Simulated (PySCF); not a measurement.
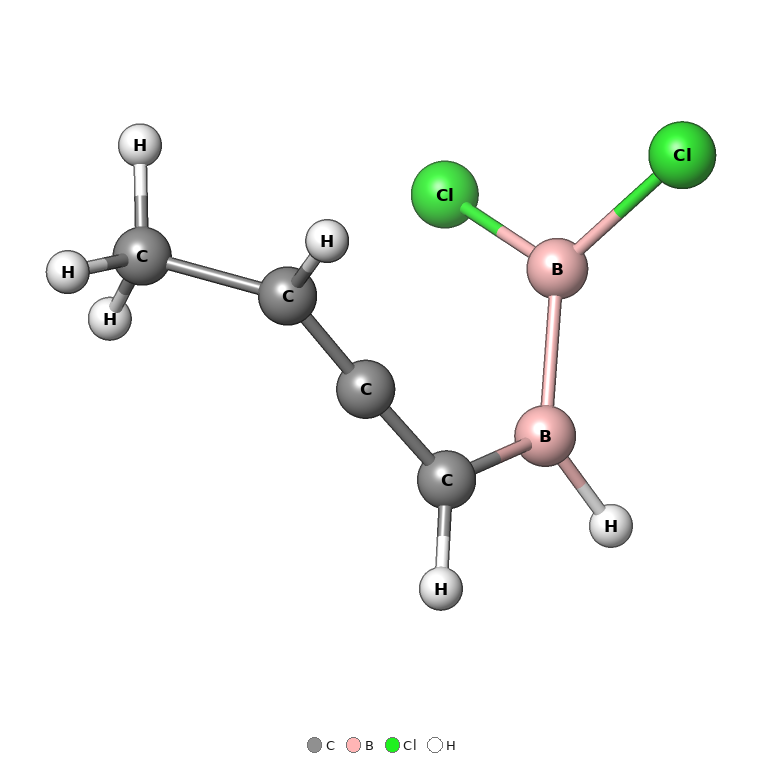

Computed geometry: GFN2-xTB optimisation. No frequency run is at hand to confirm it as a minimum. Method: PBE0/def2-SVPD, gas phase (PySCF 2.14.0). Excitations: vertical, linear response.

**Estimate the brightest of the 8 lowest singlets.**

5.48 eV.

**Estimate the lowest vertical singlet excitation.**

3.84 eV.

**Estimate the HOMO energy (Kohn–Sham orbital).**

−7.62 eV.

**Give the HOMO–LUMO gap at this level.**

5.41 eV.

The geometry is semi-empirical. Around B such bond lengths and angles can be off by a tenth of an ångström or more and by several degrees, and values that hang on the shape move with them.

Timing: the TDDFT PBE0/def2-SVPD run behind this (14 atoms in its input) took 32 s on one thread of AMD EPYC 7R43, with a peak memory of 0.89 GiB. The host was shared, so the time is rough.
